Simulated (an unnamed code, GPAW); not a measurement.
**Geometry or basis: what sets the conductance of a Pd chain with one Cu atom in line**

How well does a Pd chain with one Cu atom in line conduct once its atoms have relaxed, and how much do cheaper levels lose?

Method: unnamed-code plane waves; relaxation of the junction with the lead ends held; PAW set soft_1, in the first sound run; inputs show where later runs differ, in GPAW 26.7.0 and the unnamed code.

**1. Set-up**

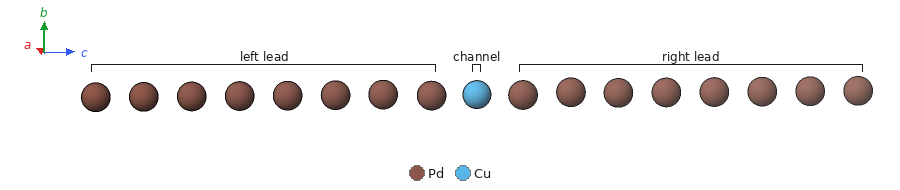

Start, viewed from the side, with the c axis across the page; palladium brown, copper blue.

The cell holds 17 atoms: 16 Pd and 1 Cu. Cell: a = 9.000 Å, b = 9.000 Å, c = 42.246 Å, α = 90.0°, β = 90.0°, γ = 90.0°. Regions: left lead, 8 atoms (8 Pd); channel, 1 atom (1 Cu); right lead, 8 atoms (8 Pd). Vacuum lies along a and b. The structure is stacked along c, and the current runs across the ab planes.

**2. Relaxing the atoms**

Transmission follows bond lengths closely, so the atoms between the held lead ends are relaxed first, from a slightly shaken start that lets symmetry break.

Contents of input.yaml:

```yaml
crystal:
  lattice:
    - [9.0, 0.0, 0.0]
    - [0.0, 9.0, 0.0]
    - [0.0, 0.0, 42.246]
  atoms:
    - { symbol: Pd, position: [0.5, 0.5, 0.0295886001] }
    - { symbol: Pd, position: [0.5, 0.5, 0.0887658003] }
    - { symbol: Pd, position: [0.5, 0.5, 0.1479430005] }
    - { symbol: Pd, position: [0.5, 0.5, 0.2071202007] }
    - { symbol: Pd, position: [0.5, 0.5, 0.2662974009] }
    - { symbol: Pd, position: [0.5, 0.5, 0.3254746011] }
    - { symbol: Pd, position: [0.5036708748, 0.5011281043, 0.3842683533] }
    - { symbol: Pd, position: [0.4957991938, 0.4936845958, 0.4438422371] }
    - { symbol: Cu, position: [0.4972981097, 0.4970928135, 0.4998423736] }
    - { symbol: Pd, position: [0.4998271799, 0.4924107239, 0.5568279695] }
    - { symbol: Pd, position: [0.493243848, 0.506198747, 0.6157675767] }
    - { symbol: Pd, position: [0.5, 0.5, 0.6745253989] }
    - { symbol: Pd, position: [0.5, 0.5, 0.7337025991] }
    - { symbol: Pd, position: [0.5, 0.5, 0.7928797993] }
    - { symbol: Pd, position: [0.5, 0.5, 0.8520569995] }
    - { symbol: Pd, position: [0.5, 0.5, 0.9112341997] }
    - { symbol: Pd, position: [0.5, 0.5, 0.9704113999] }
kpoints:
  mp_grid: { grid: [1, 1, 2] }
hamiltonian:
  xc: pbe
  pseudopotentials: { kind: paw, paw: { folder: soft_1 } }
scf:
  occupations: { method: fermi_dirac, width: 0.1 }
relax:
  f_tol: 0.03
  max_steps: 80
  constraints: [{ sites: [0, 1, 2, 3, 4, 5, 11, 12, 13, 14, 15, 16] }]
```

Started as:

```console
> dft run input.yaml --threads 4 --pin off --max-ram 8192MiB --backend cpu --events-out ev --progress --plain --runs-dir out
```

Numbers of over 12 decimals in the logs are rounded to 6 here.

The program printed:

```text
Engine: dft, aarch64-unknown-linux-gnu
Pseudopotentials: kind: paw
Pseudopotential: Pd, paw, valence charge 18, recommended cutoff 420 eV (normal), soft_1/Pd.paw
Pseudopotential: Cu, paw, valence charge 19, recommended cutoff 420 eV (normal), soft_1/Cu.paw
Functional definition: PBE
  parameter kappa = 0.804
  parameter beta = 0.066725
  exchange = pbe_x(kappa = kappa, mu = beta*pi^2/3)
  correlation = pbe_c(beta = beta)
Crystal: 17 atoms, lattice volume = 3421.926 Å³
Basis set: ecut = 420 eV, 66897 PW (Γ), exchange–correlation on 128×128×576 points (8 copies of the dense FFT grid, shifted against one another)
Bands: 185, of which v1, the nominal top of the filled ones, is band 154 counted from 1 (153 counted from 0)
Symmetry: 1 space group operations
Space group: P1 (ITA 1), of the structure as read, at distance tolerance 1.5e-4 Å
k-points: 2
Non-local potential: Pd, projectors of the file, l = 0: 2, l = 1: 2, l = 2: 2, l = 3: 1
Non-local potential: Cu, projectors of the file, l = 0: 3, l = 1: 2, l = 2: 3, l = 3: 1
PAW form: soft (Blöchl's): semilocal exchange-correlation on the pseudo side does not see the compensation charge
PAW one-centre angular grid: Pd, 590 points (default); XC on 64 Gauss nodes
PAW one-centre angular grid: Cu, 590 points (default); XC on 64 Gauss nodes
Initial density: superposition of atomic densities (neutral atoms: chi_scale 0, normalization atom)
Initial wavefunctions: pseudopotential atomic-orbital guess
Functional: x = pbe(κ = 0.804, μ = 0.219515), c = pbe(β = 0.066725)
SCF iter   1: F=—  HF=-118166.438561 eV  |F-HF|=—  |Δ(HF+E_count)|=         —  Δρ=4.56e-2  dr2=1.07e2  ethr=3.10e-3  ⟨swp⟩=10.5  Hψ=1662  notcnv=0
preconditioner: auto → LDOS  [metal: Δε(μ)=0.124 eV  Ē_g=3.140 eV  σ=0.100 eV  W_gap=0.30  n_scr=364 (ndim 8)  ℏωp=8.3 eV  f_vac=0.802  D(μ)=33.84/eV (n_scr^D=128)  β→1.0]
SCF iter   2: F=—  HF=-118155.550515 eV  |F-HF|=—  |Δ(HF+E_count)|=    1.09e1  Δρ=3.89e-2  dr2=4.30e1  ethr=3.10e-3  ⟨swp⟩=5.5  Hψ=1054  notcnv=0  defer=2
SCF iter   3: F=—  HF=-118151.024053 eV  |F-HF|=—  |Δ(HF+E_count)|=    4.53e0  Δρ=4.16e-2  dr2=8.82e1  ethr=3.10e-3  ⟨swp⟩=3.5  Hψ=809  notcnv=0  defer=2
SCF iter   4: F=—  HF=-118150.336692 eV  |F-HF|=—  |Δ(HF+E_count)|=   6.87e-1  Δρ=8.31e-3  dr2=4.26e0  ethr=3.10e-3  ⟨swp⟩=2.0  Hψ=586  notcnv=0  defer=17
SCF iter   5: F=—  HF=-118150.065120 eV  |F-HF|=—  |Δ(HF+E_count)|=   2.72e-1  Δρ=3.26e-3  dr2=6.46e-1  ethr=1.39e-3  ⟨swp⟩=3.5  Hψ=532  notcnv=0  defer=17
SCF iter   6: F=—  HF=-118150.108764 eV  |F-HF|=—  |Δ(HF+E_count)|=   4.36e-2  Δρ=2.80e-3  dr2=3.00e-1  ethr=2.10e-4  ⟨swp⟩=2.0  Hψ=418  notcnv=0  defer=17
SCF iter   7: F=—  HF=-118150.086361 eV  |F-HF|=—  |Δ(HF+E_count)|=   2.24e-2  Δρ=9.91e-4  dr2=6.75e-2  ethr=9.76e-5  ⟨swp⟩=2.0  Hψ=399  notcnv=0  defer=17
SCF iter   8: F=—  HF=-118150.087273 eV  |F-HF|=—  |Δ(HF+E_count)|=   9.12e-4  Δρ=9.16e-4  dr2=4.09e-2  ethr=2.20e-5  ⟨swp⟩=1.0  Hψ=388  notcnv=0  defer=17
SCF iter   9: F=—  HF=-118150.086666 eV  |F-HF|=—  |Δ(HF+E_count)|=   6.07e-4  Δρ=1.79e-4  dr2=2.64e-3  ethr=1.33e-5  ⟨swp⟩=2.0  Hψ=356  notcnv=0  defer=17
SCF iter  10: F=—  HF=-118150.088035 eV  |F-HF|=—  |Δ(HF+E_count)|=   1.37e-3  Δρ=1.39e-4  dr2=8.10e-4  ethr=8.61e-7  ⟨swp⟩=2.0  Hψ=403  notcnv=0  defer=17
SCF iter  11: F=—  HF=-118150.088101 eV  |F-HF|=—  |Δ(HF+E_count)|=   6.56e-5  Δρ=6.07e-5  dr2=2.17e-4  ethr=2.64e-7  ⟨swp⟩=2.0  Hψ=371  notcnv=0  defer=17
SCF iter  12: F=—  HF=-118150.088123 eV  |F-HF|=—  |Δ(HF+E_count)|=   2.22e-5  Δρ=5.24e-5  dr2=1.08e-4  ethr=7.08e-8  ⟨swp⟩=2.0  Hψ=392  notcnv=0  defer=17
SCF iter  13: F=-118150.088129 eV  HF=-118150.088135 eV  |F-HF|=6.68e-6  |Δ(HF+E_count)|=   1.23e-5  Δρ=1.44e-5  dr2=1.08e-5  ethr=7.33e-9  ⟨swp⟩=3.5  Hψ=1315  notcnv=0
SCF 1 converged in 13 iterations: F = -118150.088129 eV  dr2 = 1.08e-5
  greatest PAW one-centre occupation: 1.000 electrons in one spin orbital (limit 2), on the Cu atom at site 8 (counted from 0), in its partial waves of l = 0
relax step   1: F+E_penalty+E_count = -118150.08812861 eV  Δ(F+E_penalty+E_count) = +0.000e0 eV  max|allowed force component| = 2.255e-1 eV/Å  Δτ_max = 0.0000 Å  (13 SCF iters, dr2 threshold 2.25e-5 eV, accepted)
Initial density: handed on by an earlier stage of this run
Initial wavefunctions: those handed on with the density
iter 1 solved again at ethr=6.52e-6 eV; its pass at ethr=3.10e-3 eV (dr2=2.00e-2 eV) is discarded
SCF iter   1: F=—  HF=-118150.093435 eV  |F-HF|=—  |Δ(HF+E_count)|=         —  Δρ=5.91e-4  dr2=2.01e-2  ethr=6.52e-6  ⟨swp⟩=2.0  Hψ=985  notcnv=0  defer=17
preconditioner: auto → LDOS  [metal: Δε(μ)=0.007 eV  Ē_g=4.014 eV  σ=0.100 eV  W_gap=0.02  n_scr=364 (ndim 8)  ℏωp=8.3 eV  f_vac=0.787  D(μ)=52.67/eV (n_scr^D=290)  β→1.0]
SCF iter   2: F=—  HF=-118150.091874 eV  |F-HF|=—  |Δ(HF+E_count)|=   1.56e-3  Δρ=1.97e-4  dr2=1.88e-3  ethr=6.52e-6  ⟨swp⟩=2.5  Hψ=531  notcnv=0  defer=17
SCF iter   3: F=—  HF=-118150.093577 eV  |F-HF|=—  |Δ(HF+E_count)|=   1.70e-3  Δρ=1.44e-4  dr2=1.10e-3  ethr=6.12e-7  ⟨swp⟩=2.0  Hψ=620  notcnv=0  defer=17
SCF iter   4: F=—  HF=-118150.093486 eV  |F-HF|=—  |Δ(HF+E_count)|=   9.18e-5  Δρ=3.65e-5  dr2=1.12e-4  ethr=3.57e-7  ⟨swp⟩=2.5  Hψ=565  notcnv=0  defer=17
SCF iter   5: F=—  HF=-118150.093606 eV  |F-HF|=—  |Δ(HF+E_count)|=   1.21e-4  Δρ=4.30e-5  dr2=8.14e-5  ethr=3.63e-8  ⟨swp⟩=2.0  Hψ=663  notcnv=0  defer=17
SCF iter   6: F=—  HF=-118150.093626 eV  |F-HF|=—  |Δ(HF+E_count)|=   2.00e-5  Δρ=1.09e-5  dr2=1.10e-5  ethr=2.65e-8  ⟨swp⟩=2.0  Hψ=471  notcnv=0  defer=17
SCF iter   7: F=—  HF=-118150.093629 eV  |F-HF|=—  |Δ(HF+E_count)|=   2.52e-6  Δρ=7.35e-6  dr2=3.66e-6  ethr=1.03e-9  ⟨swp⟩=4.0  Hψ=1186  notcnv=0
SCF iter   8: F=-118150.093628 eV  HF=-118150.093629 eV  |F-HF|=8.30e-7  |Δ(HF+E_count)|=   2.53e-7  Δρ=3.60e-6  dr2=1.02e-6  ethr=1.03e-9  ⟨swp⟩=4.0  Hψ=1105  notcnv=0
SCF 2 converged in 8 iterations: F = -118150.093628 eV  dr2 = 1.02e-6
relax step   2: F+E_penalty+E_count = -118150.09362844 eV  Δ(F+E_penalty+E_count) = -5.500e-3 eV  max|allowed force component| = 1.014e-1 eV/Å  Δτ_max = 0.0171 Å  (8 SCF iters, dr2 threshold 3.18e-6 eV, accepted)
SCF iter   1: F=—  HF=-118150.155406 eV  |F-HF|=—  |Δ(HF+E_count)|=         —  Δρ=2.20e-3  dr2=1.77e-1  ethr=2.63e-3  ⟨swp⟩=4.5  Hψ=791  notcnv=0  defer=21
preconditioner: auto → LDOS  [metal: Δε(μ)=0.009 eV  Ē_g=3.998 eV  σ=0.100 eV  W_gap=0.02  n_scr=364 (ndim 8)  ℏωp=8.3 eV  f_vac=0.787  D(μ)=52.97/eV (n_scr^D=306)  β→1.0]
SCF iter   2: F=—  HF=-118150.132456 eV  |F-HF|=—  |Δ(HF+E_count)|=   2.30e-2  Δρ=1.18e-3  dr2=8.38e-2  ethr=5.75e-5  ⟨swp⟩=3.0  Hψ=743  notcnv=0  defer=21
SCF iter   3: F=—  HF=-118150.116595 eV  |F-HF|=—  |Δ(HF+E_count)|=   1.59e-2  Δρ=2.45e-4  dr2=7.77e-3  ethr=2.73e-5  ⟨swp⟩=2.0  Hψ=620  notcnv=0  defer=21
SCF iter   4: F=—  HF=-118150.116328 eV  |F-HF|=—  |Δ(HF+E_count)|=   2.67e-4  Δρ=1.93e-4  dr2=4.65e-3  ethr=2.53e-6  ⟨swp⟩=2.0  Hψ=479  notcnv=0  defer=21
SCF iter   5: F=—  HF=-118150.116386 eV  |F-HF|=—  |Δ(HF+E_count)|=   5.77e-5  Δρ=1.71e-4  dr2=8.25e-4  ethr=1.51e-6  ⟨swp⟩=2.0  Hψ=560  notcnv=0  defer=21
SCF iter   6: F=—  HF=-118150.116407 eV  |F-HF|=—  |Δ(HF+E_count)|=   2.17e-5  Δρ=4.42e-5  dr2=1.32e-4  ethr=2.69e-7  ⟨swp⟩=2.5  Hψ=646  notcnv=0  defer=21
SCF iter   7: F=—  HF=-118150.116390 eV  |F-HF|=—  |Δ(HF+E_count)|=   1.71e-5  Δρ=3.22e-5  dr2=7.00e-5  ethr=4.31e-8  ⟨swp⟩=1.0  Hψ=349  notcnv=0  defer=21
SCF iter   8: F=—  HF=-118150.117765 eV  |F-HF|=—  |Δ(HF+E_count)|=   1.38e-3  Δρ=1.59e-5  dr2=1.79e-5  ethr=2.28e-8  ⟨swp⟩=2.0  Hψ=435  notcnv=0  defer=21
SCF iter   9: F=—  HF=-118150.117766 eV  |F-HF|=—  |Δ(HF+E_count)|=   7.29e-7  Δρ=6.42e-6  dr2=2.72e-6  ethr=5.83e-9  ⟨swp⟩=1.0  Hψ=349  notcnv=0  defer=21
SCF iter  10: F=—  HF=-118150.117767 eV  |F-HF|=—  |Δ(HF+E_count)|=   1.10e-6  Δρ=3.11e-6  dr2=8.40e-7  ethr=8.85e-10  ⟨swp⟩=2.0  Hψ=424  notcnv=0  defer=21
SCF iter  11: F=-118150.117767 eV  HF=-118150.117767 eV  |F-HF|=5.98e-8  |Δ(HF+E_count)|=   5.24e-8  Δρ=1.35e-6  dr2=9.21e-8  ethr=3.26e-11  ⟨swp⟩=3.0  Hψ=1297  notcnv=0
SCF 3 converged in 11 iterations: F = -118150.117767 eV  dr2 = 9.21e-8
relax step   3: F+E_penalty+E_count = -118150.11776702 eV  Δ(F+E_penalty+E_count) = -2.414e-2 eV  max|allowed force component| = 9.186e-2 eV/Å  Δτ_max = 0.1276 Å  (11 SCF iters, accepted)
[...]
relax step   4: F+E_penalty+E_count = -118150.16901329 eV  Δ(F+E_penalty+E_count) = -5.125e-2 eV  max|allowed force component| = 1.037e-1 eV/Å  Δτ_max = 0.1643 Å  (11 SCF iters, dr2 threshold 1.71e-6 eV, accepted)
[...]
relax step   5: F+E_penalty+E_count = -118150.17151064 eV  Δ(F+E_penalty+E_count) = -2.497e-3 eV  max|allowed force component| = 1.698e-1 eV/Å  Δτ_max = 0.1968 Å  (10 SCF iters, dr2 threshold 8.82e-6 eV, accepted)
[...]
relax step   6: F+E_penalty+E_count = -118150.18628470 eV  Δ(F+E_penalty+E_count) = -1.477e-2 eV  max|allowed force component| = 1.191e-2 eV/Å  Δτ_max = 0.1332 Å  (11 SCF iters, dr2 threshold 2.88e-5 eV, accepted)
iter 1 solved again at ethr=1.07e-9 eV; its pass at ethr=3.10e-3 eV (dr2=3.29e-6 eV) is discarded
SCF iter   1: F=—  HF=-118150.185896 eV  |F-HF|=—  |Δ(HF+E_count)|=         —  Δρ=7.19e-6  dr2=3.28e-6  ethr=1.07e-9  ⟨swp⟩=1.0  Hψ=868  notcnv=0  defer=21
preconditioner: auto → LDOS  [metal: Δε(μ)=0.027 eV  Ē_g=3.941 eV  σ=0.100 eV  W_gap=0.07  n_scr=364 (ndim 8)  ℏωp=8.3 eV  f_vac=0.786  D(μ)=54.72/eV (n_scr^D=306)  β→1.0]
SCF iter   2: F=—  HF=-118150.186288 eV  |F-HF|=—  |Δ(HF+E_count)|=   3.92e-4  Δρ=4.20e-6  dr2=9.13e-7  ethr=1.07e-9  ⟨swp⟩=2.0  Hψ=538  notcnv=0  defer=21
SCF iter   3: F=—  HF=-118150.186288 eV  |F-HF|=—  |Δ(HF+E_count)|=   6.45e-8  Δρ=6.26e-6  dr2=1.42e-6  ethr=2.98e-10  ⟨swp⟩=2.0  Hψ=659  notcnv=0  defer=21
SCF iter   4: F=-118150.186288 eV  HF=-118150.186288 eV  |F-HF|=2.81e-8  |Δ(HF+E_count)|=   1.44e-7  Δρ=8.78e-7  dr2=5.52e-8  ethr=3.26e-11  ⟨swp⟩=3.0  Hψ=1279  notcnv=0
SCF 7 converged in 4 iterations: F = -118150.186288 eV  dr2 = 5.52e-8
relax step   7: F+E_penalty+E_count = -118150.18628799 eV  Δ(F+E_penalty+E_count) = -3.291e-6 eV  max|allowed force component| = 1.183e-2 eV/Å  Δτ_max = 0.0000 Å  (4 SCF iters, accepted)
SCF converged after 4 iterations
Free energy (F): -118150.186288 eV
Harris-Foulkes:  -118150.186288 eV  (|F-HF|=2.81e-8)
Internal energy: -118148.460991 eV  (E = F + TS)
E sigma→0 (E₀):  -118149.323639 eV
Entropy (-TS):   -1.725297 eV (-101.488 meV/atom)
Fermi energy:    -3.478276 eV
--- Per-component energies (eV) ---
  E_band       = -9254.107680
  E_kinetic    = 7468.516296
  E_local      = -112252.258070  (includes V_loc(G=0)·N_el)
  E_nonlocal   = 6877.277921
  E_hartree    = 49563.814622
  E_xc         = -2231.954300
  E_vxc        = -2814.829490  (∫ρ·V_xc dr)
  E_paw        = -62842.604163  (= ΣΔE_a)
  E_vpaw       = -7660.464739  (= ΣTr[D̂ρ^β])
  E_aug_tail   = 0.004777  (compensation charges beyond the density's cutoff)
  E_ewald      = -4731.258073
  E_smearing   = -1.725297  (= −TS)
  E_closure    = -0.000000  (closes the sum)
  Σ components = -118150.186288   (vs F -118150.186288, Δ=0.00e0)
--- Forces (eV/Å), atoms counted from 1 ---
  atom   1  Pd    -0.00000529    -0.00028297    -0.00285153
  atom   2  Pd     0.00005000     0.00039420    -0.00126482
  atom   3  Pd    -0.00015274    -0.00090169     0.01017825
  atom   4  Pd     0.00016347     0.00118735     0.00139057
  atom   5  Pd     0.00093420     0.00773583     0.02296341
  atom   6  Pd    -0.00099005    -0.00361889     0.13569952
  atom   7  Pd    -0.00204516    -0.00449104    -0.01182847
  atom   8  Pd     0.00207145    -0.00103569    -0.00775748
  atom   9  Cu     0.00049035     0.00042883     0.00108350
  atom  10  Pd    -0.00173075     0.00192180     0.00784151
  atom  11  Pd     0.00226190    -0.00556554     0.01044119
  atom  12  Pd    -0.00043628    -0.00395256    -0.13544805
  atom  13  Pd    -0.00038893     0.00780664    -0.02305807
  atom  14  Pd    -0.00020277     0.00114447    -0.00130102
  atom  15  Pd     0.00002198    -0.00090641    -0.01021346
  atom  16  Pd    -0.00001864     0.00041472     0.00125261
  atom  17  Pd    -0.00002504    -0.00028283     0.00287100
  max |Σ_I F_I| component: 3.78e-6 eV/Å
--- Relaxed structure (7 steps of the walk, 7 accepted, 0 SCFs on fresh bases) ---
  F+E_penalty+E_count = -118150.18628799 eV   max|allowed force component| = 1.183e-2 eV/Å
  atoms:
    - { symbol: Pd, position: [0.5, 0.5, 0.0295886001] }
    - { symbol: Pd, position: [0.5, 0.5, 0.0887658003] }
    - { symbol: Pd, position: [0.5, 0.5, 0.1479430005] }
    - { symbol: Pd, position: [0.5, 0.5, 0.2071202007] }
    - { symbol: Pd, position: [0.5, 0.5, 0.2662974009] }
    - { symbol: Pd, position: [0.5, 0.5, 0.3254746011] }
    - { symbol: Pd, position: [0.503657, 0.523223, 0.385354] }
    - { symbol: Pd, position: [0.491368, 0.449519, 0.444627] }
    - { symbol: Cu, position: [0.501152, 0.527411, 0.500066] }
    - { symbol: Pd, position: [0.499164, 0.448007, 0.555445] }
    - { symbol: Pd, position: [0.498114, 0.523804, 0.614657] }
    - { symbol: Pd, position: [0.5, 0.5, 0.6745253989] }
    - { symbol: Pd, position: [0.5, 0.5, 0.7337025991] }
    - { symbol: Pd, position: [0.5, 0.5, 0.7928797993] }
    - { symbol: Pd, position: [0.5, 0.5, 0.8520569995] }
    - { symbol: Pd, position: [0.5, 0.5, 0.9112341997] }
    - { symbol: Pd, position: [0.5, 0.5, 0.970411] }
```

The job ended after 2.5 min (4 threads of Arm Neoverse V1, shared host; peak memory 5.2 GiB).

The steps of the relaxation:

```
step  energy less that of the first step (eV)  largest force component (eV/Å)
   1                                   0.0000                          0.2255
   2                                  -0.0055                          0.1014
   3                                  -0.0296                          0.0919
   4                                  -0.0809                          0.1037
   5                                  -0.0834                          0.1698
   6                                  -0.0982                          0.0119
   7                                  -0.0982                          0.0118
```

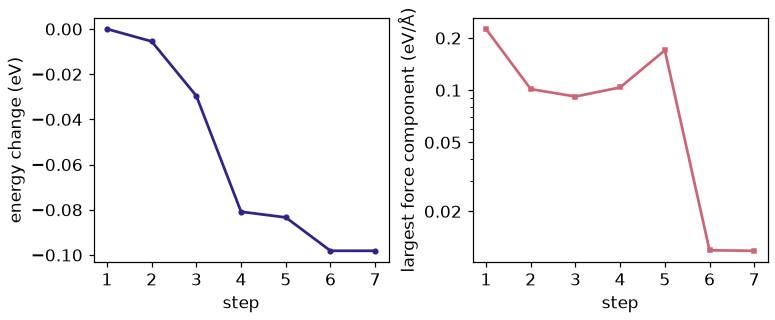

Energy and largest force along the relaxation.

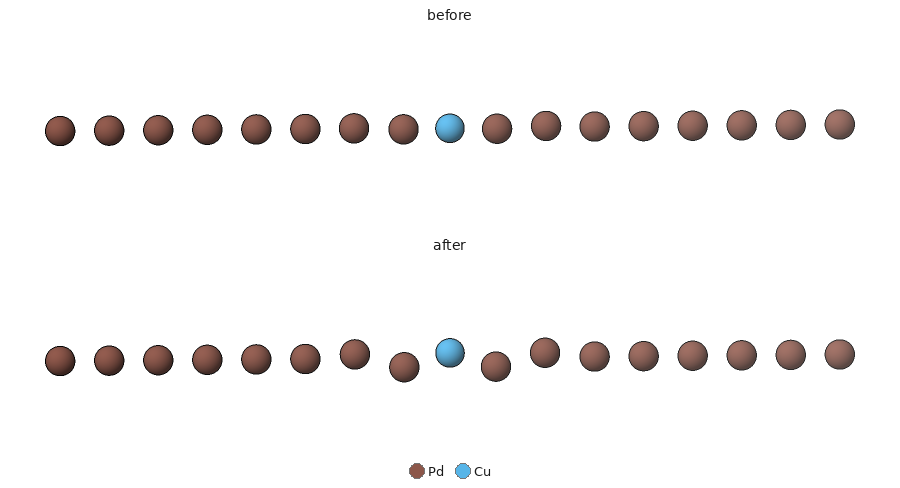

The structure before and after the relaxation, drawn at the same scale.

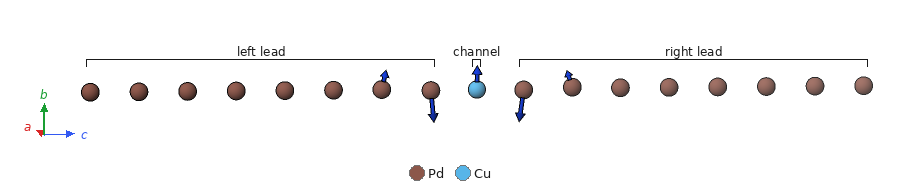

Displacements in the relaxation, exaggerated; the longest in the cell stands for 0.40 Å.

The atoms that moved most (Å):

```
atom      dx      dy      dz  length
Pd10  -0.006  -0.400  -0.058   0.404
 Pd8  -0.040  -0.397   0.033   0.401
 Cu9   0.035   0.273   0.009   0.275
 Pd7   0.000   0.199   0.046   0.204
Pd11   0.044   0.158  -0.047   0.171
```

This step gave:

```yaml
free_energy: -118150.1863 eV
smearing_term_ts: 1.725 eV
symmetry_operations: 1
```

The relaxation lowered the energy of the cell by 0.0982 eV.

(Continued in part 2 of 4.)

[Logs are printed without paths, hosts, clocks, repeated set-up lines and the standing remarks that a program may print on its own settings, such as how far it seeks lower states.]

[Hosts, paths, dates, database ids (printed as entryN), source tags and the programs' standing remarks are cut or masked in the printed files.]
